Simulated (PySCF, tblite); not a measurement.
**C5H10AsB: geometry, infrared bands and NMR shifts**

What infrared bands and NMR shifts should C5H10AsB (`[AsH2]B[C@@H]1C=CCC1`) show?

Computed with tblite 0.8.0 and PySCF 2.14.0, with density-fitted response routines of our own, on a single molecule in the gas phase. Atoms are numbered from 0 throughout.

### Step 1. The starting structure

17 atoms, charge 0, multiplicity 1; geometry from: force field or distance geometry start.

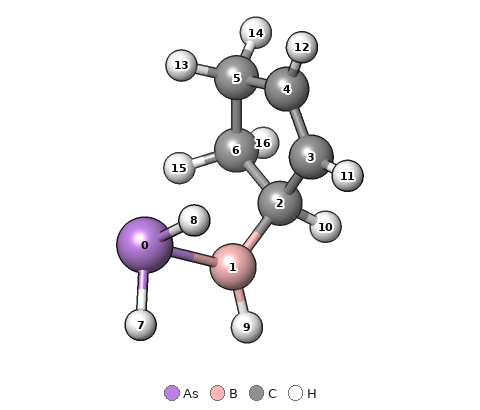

The starting geometry (arsenic purple, boron pink, carbon grey, hydrogen white), atoms numbered.

### Step 2. Optimising the geometry with GFN2-xTB

Job settings and geometry (Å):

```
{"job": {"kind": "relax", "xc": "GFN2-xTB", "basis": "xTB"}, "charge": 0, "multiplicity": 1}
As     2.397500     0.332100     1.024800
B      1.576200    -0.159700    -0.794100
C      0.005100    -0.280500    -0.974200
C     -0.661100     1.021500    -0.643200
C     -1.486600     0.900400     0.399500
C     -1.533600    -0.480800     0.932800
C     -0.654700    -1.292700    -0.027800
H      3.791400     0.630900     0.389400
H      1.919200     1.815400     0.892100
H      2.293700    -0.385600    -1.692600
H     -0.229200    -0.539600    -2.036400
H     -0.485800     1.946000    -1.155100
H     -2.048500     1.737600     0.814700
H     -1.099700    -0.491400     1.959500
H     -2.576800    -0.848900     0.951000
H      0.082000    -1.903700     0.554300
H     -1.296000    -1.988900    -0.604600
```

Started as:

```sh
$ OMP_NUM_THREADS=1 python probes_run.py task.json out
```

The driver reads the jobs from task.json and runs them one after another.

Standard output:

```text
step      E/eV     max force
  0    -526.48379    1.254
  1    -526.55858    0.978
  2    -526.58653    0.555
  3    -526.60738    0.371
  4    -526.61843    0.328
  5    -526.62322    0.312
  6    -526.63167    0.181
  7    -526.63390    0.113
  8    -526.63527    0.079
  9    -526.63613    0.075
 10    -526.63705    0.096
 11    -526.63794    0.093
 12    -526.63909    0.092
 13    -526.64063    0.116
 14    -526.64266    0.108
 15    -526.64505    0.128
 16    -526.64780    0.155
 17    -526.65102    0.143
 18    -526.65444    0.162
 19    -526.65742    0.124
 20    -526.65950    0.113
 21    -526.66085    0.104
 22    -526.66225    0.104
 23    -526.66409    0.114
 24    -526.66621    0.127
 25    -526.66816    0.101
 26    -526.66971    0.103
 27    -526.67107    0.118
 28    -526.67275    0.105
 29    -526.67508    0.114
 30    -526.67779    0.118
 31    -526.68029    0.148
 32    -526.68233    0.158
 33    -526.68421    0.147
 34    -526.68626    0.116
 35    -526.68841    0.109
 36    -526.69005    0.146
 37    -526.69182    0.112
 38    -526.69331    0.105
 39    -526.69507    0.108
 40    -526.69668    0.107
 41    -526.69914    0.121
 42    -526.70144    0.124
 43    -526.70370    0.123
 44    -526.70561    0.112
 45    -526.70726    0.100
 46    -526.70857    0.110
 47    -526.70966    0.117
 48    -526.71071    0.098
 49    -526.71185    0.093
 50    -526.71291    0.081
 51    -526.71374    0.062
 52    -526.71440    0.077
 53    -526.71511    0.093
 54    -526.71604    0.106
 55    -526.71724    0.082
 56    -526.71784    0.058
 57    -526.71831    0.054
 58    -526.71881    0.058
 59    -526.71944    0.069
 60    -526.72000    0.054
 61    -526.72039    0.038
 62    -526.72066    0.033
 63    -526.72087    0.035
 64    -526.72104    0.028
 65    -526.72119    0.028
 66    -526.72132    0.031
 67    -526.72147    0.038
 68    -526.72162    0.038
 69    -526.72179    0.032
 70    -526.72198    0.037
 71    -526.72222    0.045
 72    -526.72251    0.049
 73    -526.72279    0.048
 74    -526.72300    0.045
 75    -526.72316    0.038
 76    -526.72328    0.023
 77    -526.72335    0.017
 78    -526.72339    0.012
 79    -526.72342    0.014
 80    -526.72346    0.017
 81    -526.72351    0.017
 82    -526.72354    0.013
 83    -526.72356    0.011
 84    -526.72359    0.010
 85    -526.72361    0.011
 86    -526.72364    0.013
 87    -526.72367    0.012
 88    -526.72369    0.011
 89    -526.72372    0.011
 90    -526.72374    0.013
 91    -526.72376    0.013
 92    -526.72378    0.011
 93    -526.72380    0.013
 94    -526.72383    0.011
 95    -526.72385    0.010
 96    -526.72386    0.010
 97    -526.72388    0.013
 98    -526.72389    0.011
 99    -526.72391    0.010
```

Step by step: (not every step is listed)

```csv
step,energy from step 0 (eV),largest force (eV/Å)
0,0.0000,1.2544
1,-0.0748,0.9777
2,-0.1027,0.5551
3,-0.1236,0.3710
4,-0.1346,0.3283
5,-0.1394,0.3125
6,-0.1479,0.1809
7,-0.1501,0.1134
8,-0.1515,0.0792
16,-0.1640,0.1553
24,-0.1824,0.1273
32,-0.1985,0.1582
40,-0.2129,0.1072
48,-0.2269,0.0982
56,-0.2341,0.0584
64,-0.2373,0.0275
72,-0.2387,0.0487
80,-0.2397,0.0165
88,-0.2399,0.0114
94,-0.2400,0.0112
95,-0.2401,0.0103
96,-0.2401,0.0105
97,-0.2401,0.0127
98,-0.2401,0.0110
99,-0.2401,0.0099
```

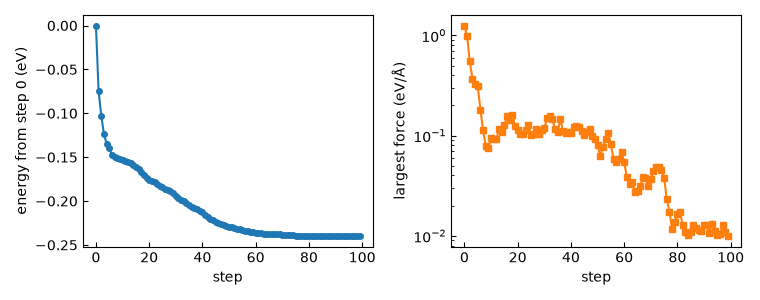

Energy and largest force along the relaxation.

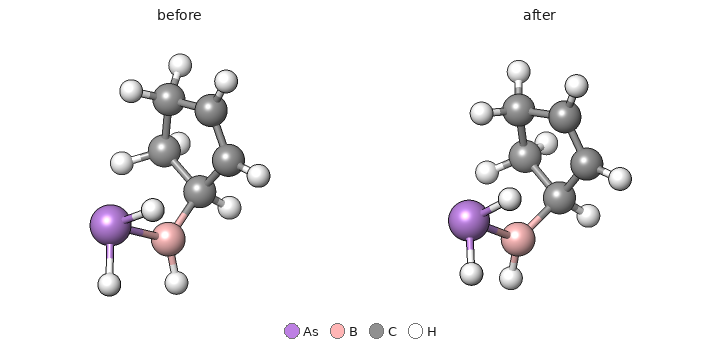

The geometry before (left) and after (right).

Close pairs (by a distance rule), those that changed most:

```csv
bond,before (Å),after (Å),change (Å)
As0–H8,1.564,1.497,-0.067
As0–B1,2.055,1.988,-0.067
As0–H7,1.561,1.500,-0.061
C6–H15,1.120,1.093,-0.028
C2–H10,1.118,1.095,-0.024
C2–C6,1.535,1.557,+0.022
C4–C5,1.481,1.499,+0.018
C6–H16,1.108,1.091,-0.017
```

The final coordinates are the input of the step that follows.

### Step 3. Vibrational analysis with GFN2-xTB

Job settings and geometry (Å):

```
{"job": {"kind": "ir", "xc": "GFN2-xTB", "basis": "xTB"}, "charge": 0, "multiplicity": 1}
As     2.192321     0.382788     1.074142
B      1.546044    -0.288342    -0.682504
C      0.016608    -0.212610    -1.093761
C     -0.689974     1.055652    -0.712484
C     -1.386599     0.933860     0.405522
C     -1.277725    -0.448570     0.975485
C     -0.687837    -1.262221    -0.184274
H      3.486253     0.925123     0.544655
H      1.561001     1.738143     1.002385
H      2.256366    -0.952466    -1.345865
H     -0.153771    -0.445279    -2.149641
H     -0.592450     1.947689    -1.309719
H     -1.954689     1.706032     0.895955
H     -0.596454    -0.437848     1.839277
H     -2.236444    -0.843418     1.315043
H     -0.003356    -2.039334     0.164066
H     -1.486292    -1.747167    -0.748192
```

Standard output:

```text
mode    cm-1     km/mol
  1      61.1      0.58
  2      94.0      0.37
  3     135.5      0.46
  4     169.5      0.52
  5     218.3      6.32
  6     292.2      0.73
  7     453.1     14.27
  8     476.7      7.35
  9     544.1     25.43
 10     632.5     12.16
 11     713.4     11.73
 12     728.5     48.66
 13     732.5     10.99
 14     792.2      2.34
 15     821.0      3.34
 16     869.0      0.14
 17     878.8      0.30
 18     958.3     16.64
 19     972.8     50.87
 20     998.4     47.05
 21    1010.1    166.90
 22    1056.2     20.25
 23    1078.1     13.30
 24    1086.1     13.80
 25    1109.5      0.31
 26    1131.7     12.67
 27    1182.6      2.70
 28    1223.7      8.25
 29    1251.6      5.37
 30    1269.6      8.14
 31    1291.3      0.37
 32    1318.3      4.78
 33    1462.7      1.95
 34    1487.4      2.31
 35    1689.0      3.33
 36    1915.3    626.12
 37    1935.8    667.81
 38    2573.2    166.55
 39    2859.0     61.81
 40    2924.5     57.44
 41    2951.4     66.52
 42    2973.8     31.41
 43    2983.5     65.04
 44    3093.8     24.86
 45    3114.0     55.92
```

The strongest bands and the atoms that carry them (share of the mass-weighted mode):

```csv
cm⁻¹,km/mol,atoms
1010,166.9,"H8 44 %, H7 43 %"
1915,626.1,H7 96 %
1936,667.8,H8 96 %
2573,166.6,H9 92 %
2859,61.8,H13 92 %
2924,57.4,H10 91 %
2951,66.5,H15 81 %
2984,65.0,"H14 48 %, H16 40 %"
```

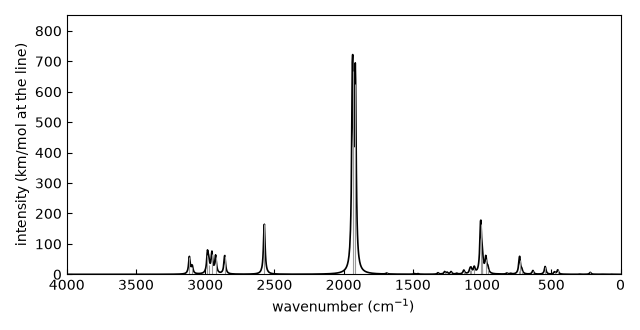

The infrared spectrum from these modes, unscaled. Lines are broadened to a width of 14 cm⁻¹ (Lorentzian).

### Step 4. Nuclear shieldings: PBE0/pcSseg-1

The job, as its differences from that of step 3:

```diff
@@ -1,2 +1,2 @@
-{"job": {"kind": "ir", "xc": "GFN2-xTB", "basis": "xTB"}, "charge": 0, "multiplicity": 1}
+{"job": {"kind": "nmr", "xc": "PBE0", "basis": "pcSseg-1"}, "charge": 0, "multiplicity": 1}
 As     2.192321     0.382788     1.074142
```

With the program's defaults for keys left out, this is: GIAO PBE0/pcSseg-1 NMR shielding, non-relativistic, gas phase.

Standard output:

```text
coarse grid: 63136 points
cycle   1  E = -2456.3709707670  dE = -1.985e-03  |g| = 7.486e-01  |ddm| = 3.745e+00
cycle   2  E = -2456.3627490534  dE =  8.222e-03  |g| = 6.152e-01  |ddm| = 8.158e-01
cycle   3  E = -2456.4158968731  dE = -5.315e-02  |g| = 1.369e-01  |ddm| = 6.050e-01
cycle   4  E = -2456.4202657441  dE = -4.369e-03  |g| = 3.542e-02  |ddm| = 1.701e-01
cycle   5  E = -2456.4205204843  dE = -2.547e-04  |g| = 1.325e-02  |ddm| = 4.231e-02
cycle   6  E = -2456.4205649628  dE = -4.448e-05  |g| = 3.128e-03  |ddm| = 1.387e-02
cycle   7  E = -2456.4205670330  dE = -2.070e-06  |g| = 7.385e-04  |ddm| = 3.165e-03
final grid: 134048 points
cycle   8  E = -2456.4206023300  dE =  5.100e-09  |g| = 9.531e-04  |ddm| = 3.052e-03
cycle   9  E = -2456.4206021244  dE =  2.056e-07  |g| = 1.339e-03  |ddm| = 2.267e-03
cycle  10  E = -2456.4206025422  dE = -4.178e-07  |g| = 1.662e-04  |ddm| = 1.282e-03
cycle  11  E = -2456.4206025494  dE = -7.221e-09  |g| = 1.476e-05  |ddm| = 1.653e-04
cycle  12  E = -2456.4206025495  dE = -5.321e-11  |g| = 5.517e-06  |ddm| = 2.477e-05
converged SCF energy = -2456.4206025495

GIAO shielding tensors (ppm)
atom      isotropic    diamagn.    paramagn.     s11        s22        s33       span
  0 As    1827.142    2877.396   -1050.254   1670.655   1793.977   2016.794    346.139
  1 B        0.042     190.536    -190.494   -107.723    -19.318    127.166    234.889
  2 C      135.364     249.109    -113.744    109.569    132.480    164.044     54.475
  3 C       40.599     254.536    -213.936    -69.767     48.983    142.582    212.349
  4 C       49.977     254.997    -205.021    -57.850     64.508    143.272    201.121
  5 C      152.216     248.649     -96.433    128.319    154.925    173.403     45.084
  6 C      162.313     247.519     -85.206    128.254    172.746    185.941     57.687
  7 H       29.046      28.518       0.528     21.556     23.476     42.105     20.548
  8 H       28.621      29.718      -1.097     19.567     26.750     39.546     19.979
  9 H       22.143      29.793      -7.650     14.269     25.527     26.632     12.363
 10 H       28.070      31.380      -3.310     24.495     25.516     34.198      9.702
 11 H       25.589      32.044      -6.454     24.385     25.666     26.717      2.331
 12 H       25.595      31.441      -5.846     24.615     25.057     27.114      2.499
 13 H       29.048      30.293      -1.245     24.666     28.842     33.636      8.971
 14 H       29.228      29.535      -0.306     24.698     26.805     36.181     11.483
 15 H       30.441      30.542      -0.101     26.968     28.445     35.911      8.943
 16 H       29.702      30.283      -0.581     23.393     27.864     37.849     14.456
```

It took 63 s on 1 thread of Arm Neoverse N1, shared host; peak memory 0.79 GiB.

Shifts follow as δ = σ(reference) − σ, with reference shieldings (ppm) from runs at the same level and on the same kind of geometry: 1H TMS 31.72, 13C TMS 186.9, 11B BF3·OEt2 100.1, 75As AsH3 1989. The references are single molecules in the gas phase. Shifts against hydride references such as AlH4− lie on their own scale. Atoms listed in one row are averaged.

```csv
atoms,environment,σ (ppm),δ (ppm)
C3,alkene CH,40.6,146.3
C4,alkene CH,50.0,136.9
C2,allylic sp3 CH bonded to B,135.4,51.6
C5,allylic sp3 CH2,152.2,34.7
C6,sp3 CH2 in a ring,162.3,24.6
H9,"hydrogen on a boron bonded to C, As",22.14,9.57
H11,hydrogen on an alkene CH,25.59,6.13
H12,hydrogen on an alkene CH,25.60,6.12
H10,hydrogen on an allylic sp3 CH bonded to B,28.07,3.65
"H7, H8",hydrogen on an arsenic bonded to B,28.83,2.88
H13,hydrogen on an allylic sp3 CH2,29.05,2.67
H14,hydrogen on an allylic sp3 CH2,29.23,2.49
H16,hydrogen on an sp3 CH2 in a ring,29.70,2.01
H15,hydrogen on an sp3 CH2 in a ring,30.44,1.28
As0,"arsenic bonded to B, 2 H",1827,162
B1,"boron bonded to C, As, H",0.0,100.0
```

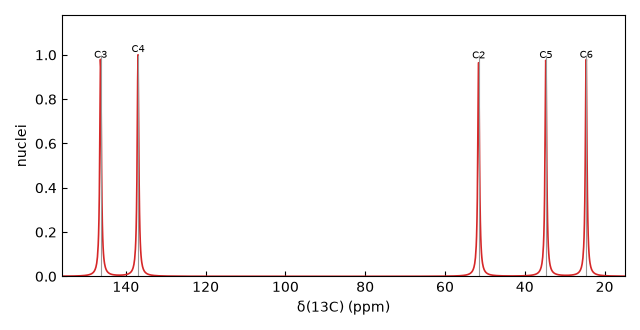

13C lines at the computed shifts, without couplings. Lines are broadened to a width of 0.49 ppm (Lorentzian).

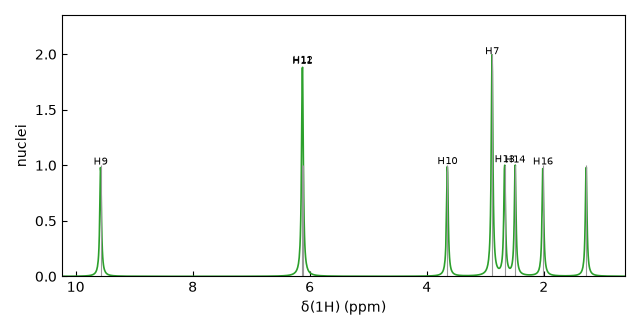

1H lines at the computed shifts, without couplings. Lines are broadened to a width of 0.03 ppm (Lorentzian).

The run also stored atomic charges by several schemes (e):

```csv
atoms,Mulliken,IAO,Hirshfeld,ESP fit
As0,-0.24,0.11,0.06,-0.21
B1,0.24,-0.03,0.10,0.20
C2,-0.41,-0.25,-0.10,0.04
C3,-0.07,-0.15,-0.05,-0.28
C4,-0.15,-0.17,-0.05,-0.17
C5,-0.19,-0.27,-0.07,0.17
C6,-0.21,-0.24,-0.06,-0.40
```

ESP fit charges:

As0 -0.21; B1 0.20; C2 0.04; C3 -0.28; C4 -0.17; C5 0.17; C6 -0.40; H7 0.06; H8 0.06; H9 -0.09; H10 0.05; H11 0.15; H12 0.11; H13 0.01; H14 0.01; H15 0.13; H16 0.14

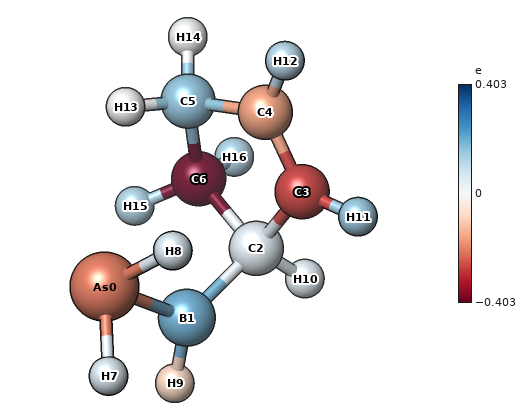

ESP fit charges, as colours on the atoms.

Mayer bond orders: As0–B1 1.12, B1–C2 0.94, C2–C3 1.01, C3–C4 1.87, C4–C5 1.03, C5–C6 1.02, C6–C2 0.99.

Ring of atoms C2, C3, C4, C5, C6: NICS(0) -2.2, NICS(1) -2.8, NICS(1)zz -7.4 ppm (means of both faces).

The two faces differ (NICS(1)zz -4.5 and -10.3 ppm).

### Step 5. Outcome

```
                                                              quantity                                                     value
                             strongest single infrared mode (GFN2-xTB)                                     1936 cm⁻¹, 668 km/mol
                                          zero-point energy (GFN2-xTB)                                             82.2 kcal/mol
                                13C shifts against TMS (PBE0/pcSseg-1)                        146.3, 136.9, 51.6, 34.7, 24.6 ppm
1H shifts against TMS (PBE0/pcSseg-1, means over atoms taken as alike)  9.57, 6.13, 6.12, 3.65, 2.88, 2.67, 2.49, 2.01, 1.28 ppm
                              75As shifts against AsH3 (PBE0/pcSseg-1)                                                   162 ppm
                           11B shifts against BF3·OEt2 (PBE0/pcSseg-1)                                                 100.0 ppm
```

**Reading.** Relaxing lowered the energy by 0.240 eV in 99 steps; the close pair that moved most is As0–H8, from 1.564 to 1.497 Å. No mode is imaginary among the 45: a minimum at this level. The strongest single mode, at 1936 cm⁻¹, moves mainly H8. GFN2-xTB is a fitted tight-binding method: band positions and strengths are rough. Its intensities can rank the bands wrongly. At PBE0/pcSseg-1: The largest span, 346 ppm, is at As0, where the paramagnetic term is -1050 ppm. Spin-orbit coupling is left out, which matters for shieldings and couplings at and beside the heavy atoms.
